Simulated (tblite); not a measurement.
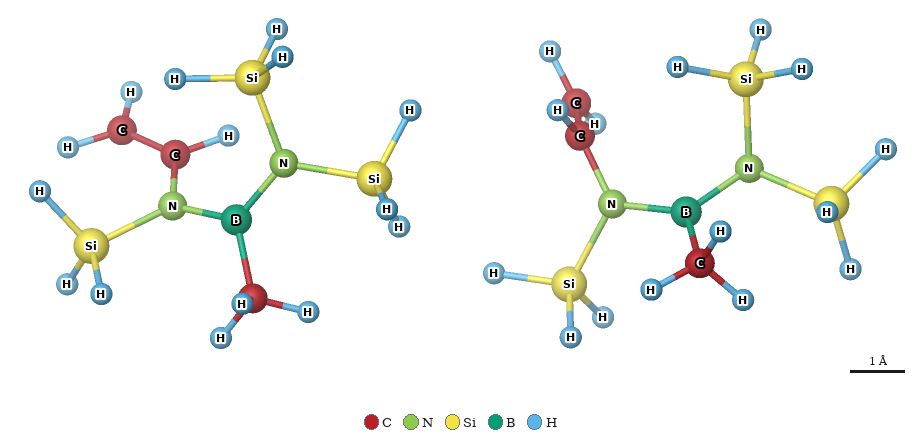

Two geometries of C$_{3}$H$_{15}$BN$_{2}$Si$_{3}$, drawn at one scale. One is the start of a relaxation, the other its converged end. The picture is a ball-and-stick view, seen at a tilt.

All numbers below come from tblite 0.8.0, GFN2-xTB geometry optimisation, gas phase. 

Which one is relaxed?

The left one is the relaxed one. The atom that moves furthest after the best rigid fit is an H atom (3.22 Å). By element the largest moves are H 3.22 Å, C 1.44 Å, Si 1.09 Å, N 0.82 Å, B 0.25 Å. Some distances before and after: B–N 1.517 → 1.431 Å, B–N 1.525 → 1.445 Å, N–Si 1.813 → 1.748 Å, C–N 1.435 → 1.387 Å. Among the angles between lasting bonds that change: Si–N–Si 104.4° → 117.3°, B–N–Si 111.2° → 121.2°, B–N–Si 112.0° → 121.1°. Among other motions, groups turn about B–C by about 105°, B–N by about 90°, C–N by about 80°. After 298 geometry steps the energy has fallen by 37.0 kcal/mol. The run took 6.5 s on 1 thread of Arm Neoverse N1 (shared host).
